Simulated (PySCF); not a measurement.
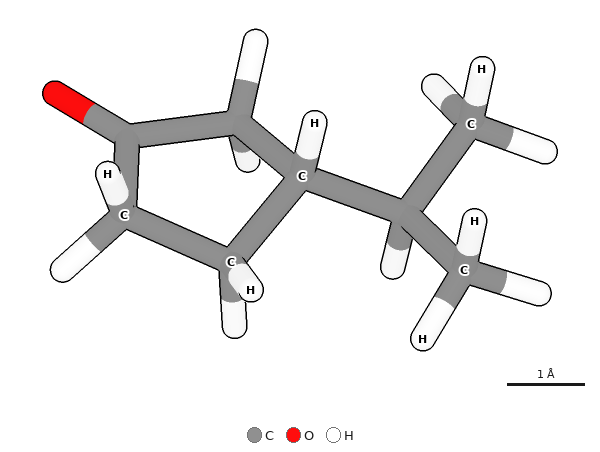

*The structure as given in the input (stick view, seen at a tilt).*

# Run report: C8H14O, NMR shielding calculation

- system: C8H14O
- method: GIAO KT3/pcSseg-1 NMR shielding, non-relativistic, IEF-PCM water (PySCF 2.14.0)

The geometry comes from this level: GFN2-xTB. Figures and captions count atoms from 1; the log counts them from 0 in places.

Input:
```
{"job": {"xc": "KT3", "basis": "pcSseg-1", "solvent": "water", "kind": "nmr", "pop": true}, "charge": 0, "multiplicity": 1}
C     -2.016053     1.183591    -0.366661
C     -1.287052    -0.121155    -0.049018
C     -1.942572    -0.793934     1.156573
C      0.202831     0.130813     0.211490
C      0.944727     0.760309    -0.977840
C      2.416342     0.460986    -0.711016
C      2.422659    -0.844651     0.053725
O      3.387648    -1.522402     0.285525
C      1.003223    -1.147258     0.478978
H     -1.632442     1.637111    -1.276306
H     -1.897925     1.891762     0.450745
H     -3.078496     0.996210    -0.503884
H     -1.378694    -0.789606    -0.913372
H     -1.495878    -1.763512     1.358791
H     -1.833845    -0.171572     2.042375
H     -3.004367    -0.942158     0.973205
H      0.296556     0.795464     1.077169
H      0.754729     1.828074    -1.067076
H      0.627677     0.274665    -1.902846
H      2.862554     1.220554    -0.064171
H      3.027779     0.395551    -1.610103
H      0.642490    -1.966166    -0.149652
H      0.973355    -1.485691     1.513451
```

The first line tells a small driver script what to run in PySCF; the rest is the geometry in Å.

Launched with:
```bash
OMP_NUM_THREADS=1 python <driver script> task.json out
```

Log:
```
coarse grid: 18456 points
cycle   1  E = -394.3483764933  dE =  8.905e-01  |g| = 9.875e-01  |ddm| = 4.260e+00
cycle   2  E = -393.6943598790  dE =  6.540e-01  |g| = 1.979e+00  |ddm| = 3.458e+00
cycle   3  E = -394.5270013446  dE = -8.326e-01  |g| = 3.927e-01  |ddm| = 2.830e+00
cycle   4  E = -394.5626891584  dE = -3.569e-02  |g| = 7.909e-02  |ddm| = 4.052e-01
cycle   5  E = -394.5640432730  dE = -1.354e-03  |g| = 2.564e-02  |ddm| = 9.186e-02
cycle   6  E = -394.5641867325  dE = -1.435e-04  |g| = 9.230e-03  |ddm| = 3.673e-02
cycle   7  E = -394.5642070712  dE = -2.034e-05  |g| = 1.562e-03  |ddm| = 9.858e-03
cycle   8  E = -394.5642075425  dE = -4.713e-07  |g| = 6.166e-04  |ddm| = 2.125e-03
final grid: 176080 points
cycle   9  E = -394.5984935768  dE = -3.288e-04  |g| = 1.357e-02  |ddm| = 7.841e-02
cycle  10  E = -394.5983438763  dE =  1.497e-04  |g| = 3.118e-02  |ddm| = 4.024e-02
cycle  11  E = -394.5985234720  dE = -1.796e-04  |g| = 3.256e-03  |ddm| = 2.859e-02
cycle  12  E = -394.5985259342  dE = -2.462e-06  |g| = 5.877e-04  |ddm| = 3.144e-03
cycle  13  E = -394.5985260194  dE = -8.524e-08  |g| = 1.426e-04  |ddm| = 7.399e-04
cycle  14  E = -394.5985260236  dE = -4.137e-09  |g| = 5.033e-05  |ddm| = 1.659e-04
cycle  15  E = -394.5985260242  dE = -6.370e-10  |g| = 6.051e-06  |ddm| = 5.170e-05
```

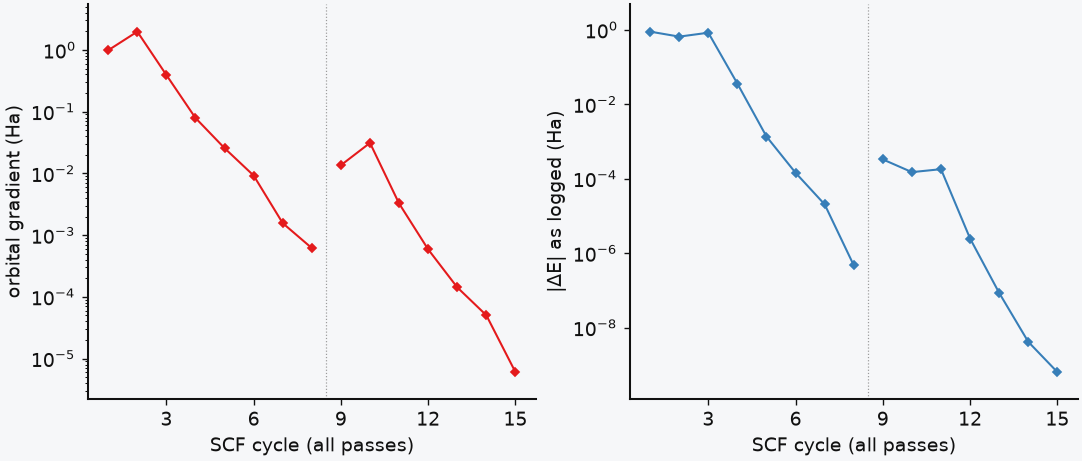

*Convergence of the self-consistent field: orbital gradient and size of the energy change against the SCF cycle. The dotted line marks the change from a coarse to the final integration grid.*

The first 8 cycles use a coarse grid, the final grid takes over at cycle 9, and the field converges after 15 cycles in all.

```
converged SCF energy = -394.5985260242

GIAO shielding tensors (ppm)
atom      isotropic    diamagn.    paramagn.     s11        s22        s33       span
  0 C      162.695     248.049     -85.354    149.307    153.869    184.909     35.602
  1 C      142.926     246.035    -103.109    128.824    143.777    156.177     27.353
  2 C      160.711     248.166     -87.455    145.487    151.420    185.226     39.738
  3 C      136.236     251.024    -114.788    119.118    131.543    158.047     38.928
  4 C      152.243     249.750     -97.507    134.390    151.795    170.545     36.155
  5 C      142.880     254.253    -111.373    123.455    140.168    165.016     41.561
  6 C      -29.541     252.710    -282.251    -83.617    -68.815     63.810    147.427
  7 O     -225.968     395.711    -621.678   -708.997   -318.796    349.889   1058.886
  8 C      138.789     252.728    -113.939    122.869    135.132    158.366     35.496
  9 H       30.283      31.701      -1.418     25.103     29.960     35.785     10.682
 10 H       31.125      31.619      -0.494     28.072     28.995     36.307      8.235
 11 H       30.793      29.766       1.028     26.656     28.400     37.324     10.668
 12 H       30.402      34.167      -3.765     28.346     28.856     34.005      5.659
 13 H       30.458      31.662      -1.204     25.220     30.048     36.108     10.888
 14 H       31.059      31.598      -0.539     28.138     28.901     36.137      7.999
 15 H       30.723      29.785       0.938     26.471     28.335     37.363     10.892
 16 H       30.098      35.860      -5.762     28.298     29.045     32.950      4.652
 17 H       29.384      32.514      -3.130     24.277     29.580     34.295     10.018
 18 H       30.311      33.197      -2.886     25.556     30.552     34.826      9.269
 19 H       29.368      29.703      -0.335     25.541     27.609     34.953      9.411
 20 H       29.446      28.714       0.732     25.442     28.033     34.862      9.420
 21 H       29.853      32.442      -2.589     26.021     29.483     34.054      8.033
 22 H       29.318      32.196      -2.878     25.214     29.217     33.524      8.309
```

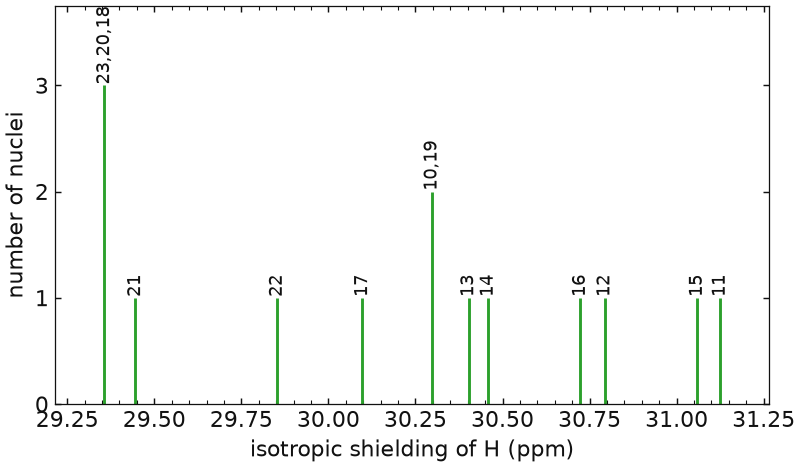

*Isotropic shieldings of the hydrogen nuclei in this fixed geometry, labelled by atom number; shielding grows to the right, so chemical shift grows to the left.*

The least shielded is H23 (29.3 ppm), the most shielded H11 (31.1 ppm).

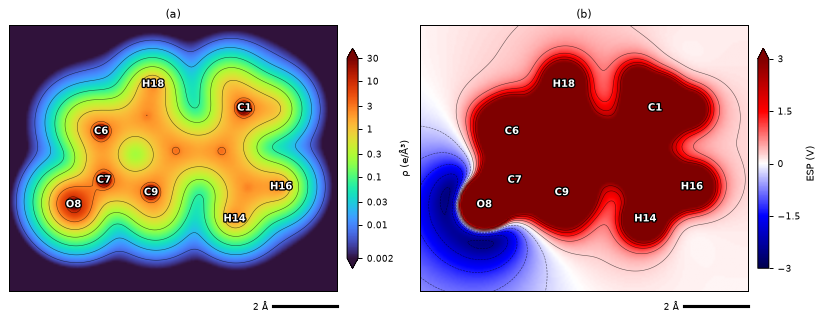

*(a) electron density; (b) electrostatic potential on the plane of atoms C6, C7 and O8.*

The section cuts through C, O and H sites. C–C (1.51 Å): ρ at the midpoint is about 1.7 e/Å³.

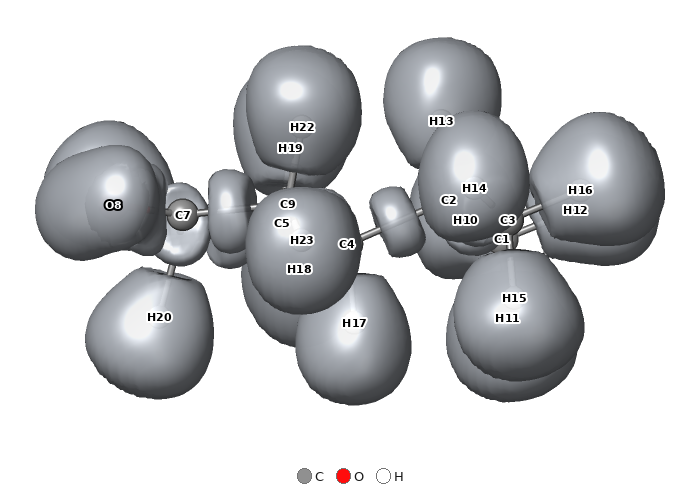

*Isosurface of the ELF at 0.75 (grey), seen from the side. Only the valence region is drawn (cores and ρ < 0.01 e/Å³ removed).*

Profiles from the grid: C–O (1.20 Å): the ELF peaks at about 0.85 between the atoms (a double or triple bond).

Results in brief:

```tsv
quantity	value
outcome	converged
total energy	−394.598526 hartree
HOMO	−5.69 eV
LUMO	−1.49 eV
dipole moment	3.72 D
isotropic shielding, C	−29.5 to 162.7 ppm
isotropic shielding, O	−226.0 ppm
isotropic shielding, H	29.3 to 31.1 ppm
hardware	1 CPU thread, shared host
wall time	49 s
peak memory	1.1 GiB
```

Hardware: one thread of Arm Neoverse V1. The machine was shared with other jobs.
